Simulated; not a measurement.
**How many bands does the GW gap of Bi2S2O (P4/nmm) need?**

Wanted: a G0W0 gap for Bi2S2O (P4/nmm) that is converged in bands and cutoff, or an estimate of the limit.

Program: an electronic-structure code. Level of theory: G0W0 on r2SCAN, plane waves, PAW. Results are calculated unless marked as measured.

### 1. Starting point

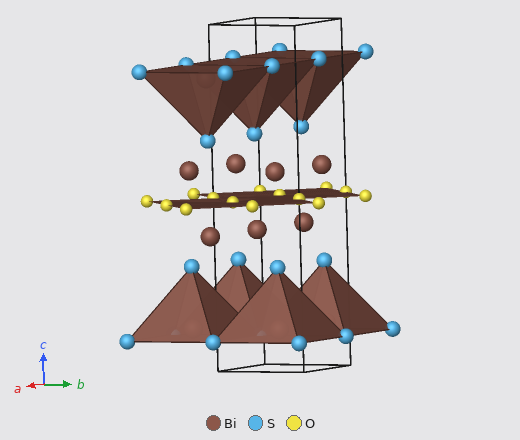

The starting structure, seen slightly off an axis (bismuth brown, sulfur blue, oxygen yellow). 2×1×1 cells are drawn. Some periodic images of atoms are drawn too.

As a file:

```cif
data_structure
_symmetry_space_group_name_H-M 'P 1'
_symmetry_Int_Tables_number 1
_cell_length_a 3.9541
_cell_length_b 3.9541
_cell_length_c 14.0506
_cell_angle_alpha 90.000
_cell_angle_beta 90.000
_cell_angle_gamma 90.000
_cell_volume 219.68
loop_
_atom_site_label
_atom_site_type_symbol
_atom_site_fract_x
_atom_site_fract_y
_atom_site_fract_z
_atom_site_occupancy
Bi1 Bi 0.00000 0.50000 0.86650 1
Bi2 Bi 0.50000 0.00000 0.13350 1
Bi3 Bi 0.50000 0.00000 0.58909 1
Bi4 Bi 0.00000 0.50000 0.41091 1
S5 S 0.50000 0.00000 0.89431 1
S6 S 0.00000 0.50000 0.10569 1
S7 S 0.00000 0.50000 0.68749 1
S8 S 0.50000 0.00000 0.31251 1
O9 O 0.00000 0.00000 0.50000 1
O10 O 0.50000 0.50000 0.50000 1
```

The cell and positions are those that the Materials Project relaxed with its own functionals (PBE, PBE+U or r2SCAN), kept fixed. Spin-orbit coupling is left out unless a step names it. The default PAW set here is soft_2. Its files were made with PBE.

### 2. 165 empty bands, screening to 48 eV

G0W0 replaces the xc potential by the self-energy, built once from these orbitals. Only a window of levels is corrected, while the sums run over the empty bands that the input names.

input.yaml

```yaml
crystal:
  lattice:
    - [3.95410139, 0.0, 0.0]
    - [0.0, 3.95410139, 0.0]
    - [0.0, 0.0, 14.05057958]
  atoms:
    - { symbol: Bi, position: [0.0, 0.5, 0.86649583] }
    - { symbol: Bi, position: [0.5, 0.0, 0.13350417] }
    - { symbol: Bi, position: [0.5, 0.0, 0.58909314] }
    - { symbol: Bi, position: [0.0, 0.5, 0.41090686] }
    - { symbol: S, position: [0.5, 0.0, 0.89431341] }
    - { symbol: S, position: [0.0, 0.5, 0.10568659] }
    - { symbol: S, position: [0.0, 0.5, 0.68748752] }
    - { symbol: S, position: [0.5, 0.0, 0.31251248] }
    - { symbol: O, position: [0.0, 0.0, 0.5] }
    - { symbol: O, position: [0.5, 0.5, 0.5] }
kpoints:
  mp_grid: { grid: [4, 4, 2] }
hamiltonian:
  xc: r2scan
scf:
  occupations: { method: fixed }
gw:
  n_empty_bands: 165
  ecut_chi: 48
  qp_bands: [v3, c3]
  qp_kpoints: band_edges
  screening: { model: contour_deformation }
```

The run is started by

```console
> dft run input.yaml --threads 3 --pin off --max-ram 92160MiB --backend cuda --events-out ev --progress --plain --runs-dir out --devices 1 --max-vram 13GiB
```

Numbers of over 12 decimals in the logs are rounded to 6 here.

Log:

```text
GPUs: using 1 of 1 available (devices: 1).
Engine: dft, x86_64-unknown-linux-gnu
Pseudopotentials: kind: paw
Pseudopotential: Bi, paw, valence charge 15, recommended cutoff 500 eV (meta_gga), Bi.paw
Pseudopotential: S, paw, valence charge 6, recommended cutoff 500 eV (meta_gga), S.paw
Pseudopotential: O, paw, valence charge 6, recommended cutoff 500 eV (meta_gga), O.paw
Functional definition: r2SCAN
  parameter k0 = 0.174
  parameter k1 = 0.065
  parameter a1 = 4.9479
  exchange = r2scan_x(k0 = k0, k1 = k1, a1 = a1)
  correlation = r2scan_c
device memory: the entry about to start is reckoned to put 3.5 GiB on a device that reports 37.0 GiB free (of which the cap on the GPU budget leaves the run 13.0 GiB)
GPU FFT provider: cuFFT
GPU libraries: cuBLAS 13.8.2, cuFFT 12.4.0, cuSOLVER 12.3.4
Crystal: 10 atoms, lattice volume = 219.680 Å³
Basis set: ecut = 500 eV, 5587 PW (Γ), exchange–correlation on 120×120×432 points (64 copies of the dense FFT grid, shifted against one another)
Bands: 58, of which v1, the nominal top of the filled ones, is band 48 counted from 1 (47 counted from 0)
Symmetry: 16 space group operations
Space group: P4/nmm (ITA 129), of the structure as read, at distance tolerance 6.0e-5 Å
k-points: 12 of 32
Non-local potential: Bi, projectors of the file, l = 0: 2, l = 1: 2, l = 2: 2, l = 3: 2
Non-local potential: S, projectors of the file, l = 0: 2, l = 1: 2, l = 2: 2
Non-local potential: O, projectors of the file, l = 0: 2, l = 1: 2, l = 2: 1
PAW form: soft (Blöchl's): semilocal exchange-correlation on the pseudo side does not see the compensation charge
PAW frozen core: Bi, regenerated for the run's functional (the file was generated under x = pbe(κ = 0.804, μ = 0.219515), c = pbe(β = 0.066725))
PAW frozen core: S, regenerated for the run's functional (the file was generated under x = pbe(κ = 0.804, μ = 0.219515), c = pbe(β = 0.066725))
PAW frozen core: O, regenerated for the run's functional (the file was generated under x = pbe(κ = 0.804, μ = 0.219515), c = pbe(β = 0.066725))
PAW one-centre angular grid: Bi, 590 points (default); XC on 160 Gauss nodes
PAW one-centre angular grid: S, 302 points (default); XC on 160 Gauss nodes
PAW one-centre angular grid: O, 302 points (default); XC on 160 Gauss nodes
Initial density: superposition of atomic densities (neutral atoms: chi_scale 0, normalization atom), corrected by the library's trained network
Initial wavefunctions: pseudopotential atomic-orbital guess
GPU buffer pool allocated for 97200 grid points (all kernels)
GPU transforms: local potential and band sums: pruned to the plane-wave sphere, on 30×30×108
Functional: x = r2scan, c = r2scan; τ floored in thin density (d = 2e-4 eV/Å³)
SCF iter   1: F=—  HF=-54406.726228 eV  |F-HF|=—  |Δ(HF+E_count)|=         —  Δρ=6.14e-3  dr2=1.02e-1  dr2_τ=1.32e-1  ethr=1.77e-3  ⟨swp⟩=4.9  Hψ=2337  notcnv=0  defer=84
preconditioner: auto → Resta (q_TF=auto, 2.377 Å⁻¹)  ε∞=3.0  [insulator: Δε(μ)=1.176 eV  Ē_g=17.319 eV  n_scr=50 (ndim 8)  ℏωp=24.5 eV  f_vac=0.003  ε∞_Penn≈3.0]
SCF iter   2: F=—  HF=-54406.819267 eV  |F-HF|=—  |Δ(HF+E_count)|=   9.30e-2  Δρ=3.60e-3  dr2=2.18e-2  dr2_τ=2.22e-3  ethr=1.07e-4  ⟨swp⟩=2.3  Hψ=1174  notcnv=0  defer=95
SCF iter   3: F=—  HF=-54406.819405 eV  |F-HF|=—  |Δ(HF+E_count)|=   1.38e-4  Δρ=1.80e-3  dr2=5.96e-3  dr2_τ=2.59e-4  ethr=2.27e-5  ⟨swp⟩=2.0  Hψ=797  notcnv=0  defer=96
SCF iter   4: F=—  HF=-54406.820135 eV  |F-HF|=—  |Δ(HF+E_count)|=   7.29e-4  Δρ=8.00e-4  dr2=3.25e-3  dr2_τ=1.85e-4  ethr=6.21e-6  ⟨swp⟩=2.6  Hψ=1065  notcnv=0  defer=96
SCF iter   5: F=—  HF=-54406.819742 eV  |F-HF|=—  |Δ(HF+E_count)|=   3.93e-4  Δρ=2.15e-4  dr2=1.16e-4  dr2_τ=7.11e-6  ethr=3.39e-6  ⟨swp⟩=2.0  Hψ=979  notcnv=0  defer=92
SCF iter   6: F=—  HF=-54406.819752 eV  |F-HF|=—  |Δ(HF+E_count)|=   9.94e-6  Δρ=7.20e-5  dr2=1.38e-5  dr2_τ=8.51e-7  ethr=1.21e-7  ⟨swp⟩=2.0  Hψ=983  notcnv=0  defer=72
SCF iter   7: F=—  HF=-54406.819753 eV  |F-HF|=—  |Δ(HF+E_count)|=   1.34e-6  Δρ=2.17e-5  dr2=1.54e-6  dr2_τ=4.62e-8  ethr=1.43e-8  ⟨swp⟩=2.0  Hψ=966  notcnv=0  defer=38
SCF iter   8: F=-54406.819753 eV  HF=-54406.819753 eV  |F-HF|=1.71e-8  |Δ(HF+E_count)|=   2.84e-7  Δρ=3.89e-6  dr2=5.85e-8  dr2_τ=1.35e-9  ethr=1.04e-10  ⟨swp⟩=8.9  Hψ=2974  notcnv=0
SCF 1 converged in 8 iterations: F = -54406.819753 eV  dr2 = 5.85e-8
  greatest PAW one-centre occupation: 0.990 electrons in one spin orbital (limit 2), on the Bi atom at site 3 (counted from 0), in its partial waves of l = 2
device memory: the entry about to start is reckoned to put 4.1 GiB (of the 4.2 GiB reckoned in all, the device holds 0.1 GiB already) on a device that reports 36.7 GiB free (of which the cap on the GPU budget leaves the run 12.9 GiB)
NSCF: frozen V_eff on 12 k-points
the band table was solved once the SCF had ended and its energy, with any forces and stress, was formed, with the checks that follow a solve (2683 applications of the Hamiltonian). They found nothing against the state; the energy, forces and stress were not computed again (output.eigenvalues in the input reference)
device memory: the entry about to start is reckoned to put 3.0 GiB on a device that reports 36.7 GiB free (of which the cap on the GPU budget leaves the run 13.0 GiB)
NSCF: frozen V_eff on 12 k-points
G₀W₀ screening: q 1/12
[... further progress lines ...]
SCF converged after 8 iterations
Free energy (F): -54406.819753 eV
Harris-Foulkes:  -54406.819753 eV  (|F-HF|=1.71e-8)
Internal energy: -54406.819753 eV  (E = F + TS)
E sigma→0 (E₀):  -54406.819753 eV
Fermi energy:    8.436894 eV
--- Per-component energies (eV) ---
  E_band       = -484.100611
  E_kinetic    = 1976.870071
  E_local      = -8857.180599  (includes V_loc(G=0)·N_el)
  E_nonlocal   = 2467.635694
  E_hartree    = 3174.668733
  E_xc         = -1080.519184
  E_vxc        = -1217.610344  (∫ρ·V_xc dr)
  E_paw        = -45511.114218  (= ΣΔE_a)
  E_vpaw       = -1276.601379  (= ΣTr[D̂ρ^β])
  E_aug_tail   = 0.000782  (compensation charges beyond the density's cutoff)
  E_vtau       = 73.452795  (kinetic-family band-sum trace: ∫τ·v_τ [+ j·A + Jᵃ·Aᵃ] dr)
  E_ewald      = -6580.180271
  E_core_change = 2.999240  (= ΣΔE_core)
  E_smearing   = -0.000000  (= −TS)
  E_closure    = -0.000000  (closes the sum)
  Σ components = -54406.819753   (vs F -54406.819753, Δ=0.00e0)
--- Band table (eV; the first three rows and the last of 12) ---
  k-point 0: bands = [... 44 lower, 7.2930, 7.3835, 7.5204, 7.5204, 10.1639, 10.9536, 12.5751, 12.7982, ... 6 higher]
  k-point 1: bands = [... 44 lower, 7.2023, 7.3690, 7.5380, 7.5380, 10.2555, 11.0656, 12.5560, 12.8924, ... 6 higher]
  k-point 2: bands = [... 44 lower, 7.3892, 7.5433, 7.6249, 7.7061, 11.2475, 11.4677, 11.4917, 11.7511, ... 6 higher]
  k-point 11: bands = [... 44 lower, 6.7608, 6.7608, 7.2286, 7.2286, 11.8112, 11.8112, 12.4882, 12.4882, ... 6 higher]
--- G₀W₀: contour deformation, 6 samples at zero and on the imaginary axis and 1 off it, 32 q-points, 165 empty bands' worth ---
  eigenvalues of the whole cell's RPA ε∞ on this k-mesh (on a slab, of 1 + 4πα/V) = 8.1704, 22.4909, 22.4909; static W/v taken at q = 0 is 0.029417
  bands read: the sum over 213 bands ends inside a degenerate multiplet in 6 slots, whose members it reads at an even weight; the widest, k=4: bands 213 to 214 (counted from 1) at 1/2 each
  gw.qp_kpoints: band_edges: 7 of 12 stored k-points solved, in 1 pass; an edge of the gap read off the rows below is read off those points alone
    valence top: of the k-points left out ik 3 came nearest to being solved in a further pass, in band 48 (counted from 1, as in the quasiparticle table): it holds the edge there only if its correction is more favourable than any solved in that band by at least 0.637 eV; those differ by 0.213 eV
    conduction bottom: of the k-points left out ik 3 came nearest to being solved in a further pass, in band 49 (counted from 1, as in the quasiparticle table): it holds the edge there only if its correction is more favourable than any solved in that band by at least 1.467 eV; those differ by 0.136 eV
    ik  band        ε_KS         Σx   Σc(E_QP)       V_xc       Z   E_QP_lin       E_QP  E_QP is
     0    46      7.3835   -17.9569     2.3769   -15.8303  0.7438     7.6322     7.6337  root
     0    47      7.5204   -18.2312     3.0073   -15.4115  0.7258     7.7069     7.7080  root
     0    48      7.5204   -18.2312     3.0073   -15.4115  0.7258     7.7069     7.7080  root
     0    49     10.1639    -9.3815    -3.2759   -13.0559  0.7929    10.5663    10.5623  root
     0    50     10.9536    -9.5420    -3.3413   -13.3690  0.7876    11.4454    11.4394  root
     0    51     12.5751    -9.9802    -3.6474   -14.2685  0.7554    13.2296    13.2160  root
     1    46      7.3690   -17.8266     2.9100   -15.1019  0.7299     7.5532     7.5542  root
     1    47      7.5380   -18.2429     2.9940   -15.4432  0.7262     7.7312     7.7323  root
     1    48      7.5380   -18.2429     2.9940   -15.4432  0.7262     7.7312     7.7323  root
     1    49     10.2555    -9.5212    -3.2820   -13.2258  0.7905    10.6827    10.6780  root
     1    50     11.0656    -9.4286    -3.3611   -13.2849  0.7859    11.5671    11.5607  root
     1    51     12.5560   -10.0939    -3.6874   -14.3840  0.7560    13.1706    13.1587  root
     4    46      7.8796   -19.0404     2.5547   -16.8070  0.7430     8.1985     8.2010  root
     4    47      8.4369   -17.4920     1.4958   -16.3934  0.7583     8.8310     8.8341  root
     4    48      8.4369   -17.4920     1.4958   -16.3934  0.7583     8.8310     8.8341  root
     4    49      9.6264   -10.6375    -2.7220   -13.7732  0.7737    10.0446    10.0402  root
     4    50      9.6264   -10.6375    -2.7220   -13.7732  0.7737    10.0446    10.0402  root
     4    51     10.0736   -10.4934    -2.8072   -13.8676  0.7738    10.6508    10.6407  root
     5    46      7.8570   -19.0090     2.5491   -16.7754  0.7434     8.1702     8.1726  root
     5    47      8.4322   -17.5507     1.5025   -16.4487  0.7582     8.8297     8.8328  root
     5    48      8.4322   -17.5507     1.5025   -16.4487  0.7582     8.8297     8.8328  root
     5    49      9.6328   -10.6290    -2.7271   -13.7718  0.7734    10.0530    10.0486  root
     5    50      9.6328   -10.6290    -2.7271   -13.7718  0.7734    10.0530    10.0486  root
     5    51     10.0724   -10.4877    -2.8081   -13.8624  0.7739    10.6492    10.6391  root
[...]
7    50     10.6062   -11.1026    -2.9739   -14.6342  0.7641    11.1757    11.1639  root
     7    51     11.0567   -10.0973    -3.2812   -13.8760  0.7825    11.5620    11.5542  root
    11    46      6.7608   -19.3490     3.5943   -15.9472  0.7104     6.9522     6.9533  root
    11    47      7.2286   -17.9858     2.8303   -15.3504  0.7326     7.4225     7.4236  root
    11    48      7.2286   -17.9858     2.8303   -15.3504  0.7326     7.4225     7.4236  root
    11    49     11.8112    -9.8828    -3.4138   -13.8063  0.7775    12.3286    12.3208  root
    11    50     11.8112    -9.8828    -3.4138   -13.8063  0.7775    12.3286    12.3208  root
    11    51     12.4882    -9.1608    -3.6876   -13.3734  0.7655    13.0219    13.0131  root
```

Elapsed: 28 s, on 1 × NVIDIA H100 80GB HBM3 (shared by 6 runs) with 3 threads of AMD EPYC 7R13 (Zen 3), shared host; peak memory 1.7 GiB.

Numbers from this step:

| Item | Value |
| --- | --- |
| bands summed | 213 |
| RPA ε∞ on this mesh (eigenvalues) | 8.170, 22.49, 22.49 |
| plane waves in the screening matrix | 155 |
| q-points in the mesh | 32 |
| G0W0 gap on the mesh | 1.206 eV |
| k of the valence top | 0, -0.5, 0 |
| k of the conduction bottom | 0, -0.5, 0 |
| starting gap on the mesh | 1.189 eV |
| Z at the valence top | 0.7583 |
| Z at the conduction bottom | 0.7737 |
| least direct G0W0 gap on the computed points | 1.206 eV |

The gap on the mesh goes from 1.19 eV to 1.21 eV, a correction of +0.02 eV. Between the two edge states, bare exchange in place of the xc potential would open the gap by 4.23 eV, and correlation takes back 4.22 eV.

### 3. 469 empty bands, screening to 96 eV

Another rung: the empty bands reach about as high as the screening cutoff, so the two stay in balance.

Changes to input.yaml since step 2:

```diff
@@ -23,4 +23,4 @@
 gw:
-  n_empty_bands: 165
-  ecut_chi: 48
+  n_empty_bands: 469
+  ecut_chi: 96
   qp_bands: [v3, c3]
```

Log:

```text
GPUs: using 1 of 1 available (devices: 1).
[...]
GPU FFT provider: cuFFT
GPU libraries: cuBLAS 13.8.2, cuFFT 12.4.0, cuSOLVER 12.3.4
Crystal: 10 atoms, lattice volume = 219.680 Å³
Basis set: ecut = 500 eV, 5587 PW (Γ), exchange–correlation on 120×120×432 points (64 copies of the dense FFT grid, shifted against one another)
Bands: 58, of which v1, the nominal top of the filled ones, is band 48 counted from 1 (47 counted from 0)
Symmetry: 16 space group operations
[...]
k-points: 12 of 32
[...]
GPU buffer pool allocated for 97200 grid points (all kernels)
[...]
SCF iter   1: F=—  HF=-54406.726228 eV  |F-HF|=—  |Δ(HF+E_count)|=         —  Δρ=6.14e-3  dr2=1.02e-1  dr2_τ=1.32e-1  ethr=1.77e-3  ⟨swp⟩=4.9  Hψ=2337  notcnv=0  defer=84
[...]
SCF iter   8: F=-54406.819753 eV  HF=-54406.819753 eV  |F-HF|=1.71e-8  |Δ(HF+E_count)|=   2.84e-7  Δρ=3.89e-6  dr2=5.85e-8  dr2_τ=1.35e-9  ethr=1.04e-10  ⟨swp⟩=8.9  Hψ=2974  notcnv=0
SCF 1 converged in 8 iterations: F = -54406.819753 eV  dr2 = 5.85e-8
[...]
NSCF: frozen V_eff on 12 k-points
[...]
G₀W₀ screening: q 1/12
[... further progress lines ...]
SCF converged after 8 iterations
Free energy (F): -54406.819753 eV
[...]
Internal energy: -54406.819753 eV  (E = F + TS)
E sigma→0 (E₀):  -54406.819753 eV
Fermi energy:    8.436894 eV
[...]
--- Band table (eV; the first three rows and the last of 12) ---
  k-point 0: bands = [... 44 lower, 7.2930, 7.3835, 7.5204, 7.5204, 10.1639, 10.9536, 12.5751, 12.7982, ... 6 higher]
  k-point 1: bands = [... 44 lower, 7.2023, 7.3690, 7.5380, 7.5380, 10.2555, 11.0656, 12.5560, 12.8924, ... 6 higher]
  k-point 2: bands = [... 44 lower, 7.3892, 7.5433, 7.6249, 7.7061, 11.2475, 11.4677, 11.4917, 11.7511, ... 6 higher]
  k-point 11: bands = [... 44 lower, 6.7608, 6.7608, 7.2286, 7.2286, 11.8112, 11.8112, 12.4882, 12.4882, ... 6 higher]
[...]
0    46      7.3835   -17.9569     2.0176   -15.8303  0.7374     7.2741     7.2745  root
     0    47      7.5204   -18.2312     2.6975   -15.4115  0.7189     7.3977     7.3982  root
     0    48      7.5204   -18.2312     2.6975   -15.4115  0.7189     7.3977     7.3982  root
     0    49     10.1639    -9.3815    -3.5474   -13.0559  0.7896    10.2911    10.2908  root
     0    50     10.9536    -9.5420    -3.6909   -13.3690  0.7842    11.0902    11.0898  root
     0    51     12.5751    -9.9802    -3.9966   -14.2685  0.7514    12.8686    12.8668  root
     1    46      7.3690   -17.8266     2.5797   -15.1019  0.7234     7.2233     7.2239  root
     1    47      7.5380   -18.2429     2.6824   -15.4432  0.7194     7.4203     7.4207  root
[...]
11    48      7.2286   -17.9858     2.4981   -15.3504  0.7262     7.0908     7.0913  root
    11    49     11.8112    -9.8828    -3.7342   -13.8063  0.7730    12.0014    12.0005  root
    11    50     11.8112    -9.8828    -3.7342   -13.8063  0.7730    12.0014    12.0005  root
    11    51     12.4882    -9.1608    -4.0277   -13.3734  0.7619    12.6740    12.6731  root
```

Elapsed: 46 s, on 1 × NVIDIA H100 80GB HBM3 (shared by 6 runs) with 3 threads; peak memory 2.5 GiB.

This step gave:

| Quantity | Value |
| --- | --- |
| bands summed | 517 |
| RPA ε∞ on this mesh (eigenvalues) | 8.083, 21.94, 21.94 |
| plane waves in the screening matrix | 443 |
| q-points in the mesh | 32 |
| G0W0 gap on the mesh | 1.283 eV |
| k of the valence top | 0, -0.5, 0 |
| k of the conduction bottom | 0, -0.5, 0 |
| starting gap on the mesh | 1.189 eV |
| Z at the valence top | 0.7517 |
| Z at the conduction bottom | 0.7694 |
| least direct G0W0 gap on the computed points | 1.283 eV |

Against the run with 4×4×2 mesh, 165 empty bands, screening to 48 eV, the gap moves by +0.08 eV.

### 4. 1009 empty bands, screening to 160 eV

Changes to input.yaml since step 3:

```diff
@@ -23,4 +23,4 @@
 gw:
-  n_empty_bands: 469
-  ecut_chi: 96
+  n_empty_bands: 1009
+  ecut_chi: 160.0
   qp_bands: [v3, c3]
```

Log:

```text
GPUs: using 1 of 1 available (devices: 1).
[...]
GPU FFT provider: cuFFT
GPU libraries: cuBLAS 13.8.2, cuFFT 12.4.0, cuSOLVER 12.3.4
Crystal: 10 atoms, lattice volume = 219.680 Å³
Basis set: ecut = 500 eV, 5587 PW (Γ), exchange–correlation on 120×120×432 points (64 copies of the dense FFT grid, shifted against one another)
Bands: 58, of which v1, the nominal top of the filled ones, is band 48 counted from 1 (47 counted from 0)
[...]
1    47      7.5380   -18.2429     2.4933   -15.4432  0.7174     7.2285     7.2317  root
[...]
11    48      7.2286   -17.9858     2.2949   -15.3504  0.7244     6.8845     6.8882  root
    11    49     11.8112    -9.8828    -3.9035   -13.8063  0.7714    11.8312    11.8311  root
    11    50     11.8112    -9.8828    -3.9035   -13.8063  0.7714    11.8312    11.8311  root
    11    51     12.4882    -9.1608    -4.2161   -13.3734  0.7606    12.4847    12.4847  root
[key lines of the parts left out:]
SCF converged after 8 iterations
Free energy (F): -54406.819753 eV
Fermi energy:    8.436894 eV
```

The job ended after 76 s (1 × NVIDIA H100 80GB HBM3 (shared by 6 runs) with 3 threads; peak memory 4.6 GiB; 2 min of CPU time).

Numbers from this step:

| Item | Value |
| --- | --- |
| bands summed | 1057 |
| RPA ε∞ on this mesh (eigenvalues) | 8.050, 21.87, 21.87 |
| plane waves in the screening matrix | 989 |
| G0W0 gap on the mesh | 1.377 eV |
| k of the valence top | 0, -0.5, 0 |
| k of the conduction bottom | 0, -0.5, 0 |
| starting gap on the mesh | 1.189 eV |
| least direct G0W0 gap on the computed points | 1.377 eV |

Against the run with 4×4×2 mesh, 469 empty bands, screening to 96 eV, the gap moves by +0.09 eV.

(Continued in part 2 of 2.)

[Paths, hosts, dates, memory and timing lines, banners, echoed tables and standing remarks are left out of the program output.]

[Logs are printed without paths, hosts, clocks, repeated set-up lines and the standing remarks that a program may print on its own settings, such as how far it seeks lower states.]

[Runs of the session that timed out or met a known fault of the program may be left out.]

[Cells called generated may have been cut or substituted from an entry of the Crystallography Open Database or the Materials Project.]

[Hosts, paths, dates, database ids (printed as entryN), source tags and the programs' standing remarks are cut or masked in the printed files.]
